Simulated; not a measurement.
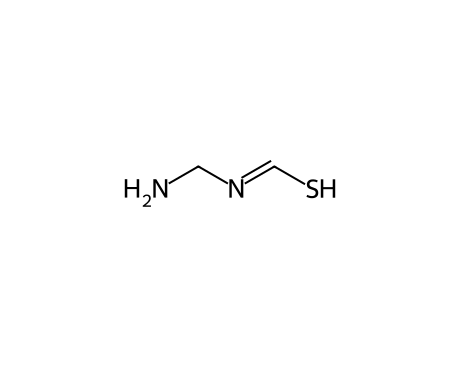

Source: calculation with the program.

Transcribe the drawing into SMILES.

Answer. NC/N=C/S

What is the molecular formula?

Answer. C2H6N2S.

An optimisation with PBE0-D4/def2-TZVP gave a structure of which point group?

Answer. C1. Other conformers may differ.

Run time: a run of the PBE0-D4/def2-TZVP relaxation behind this (11 atoms in its input) took 20 s on 4 threads of Arm Neoverse V2. The host was shared, and the program was a development build.
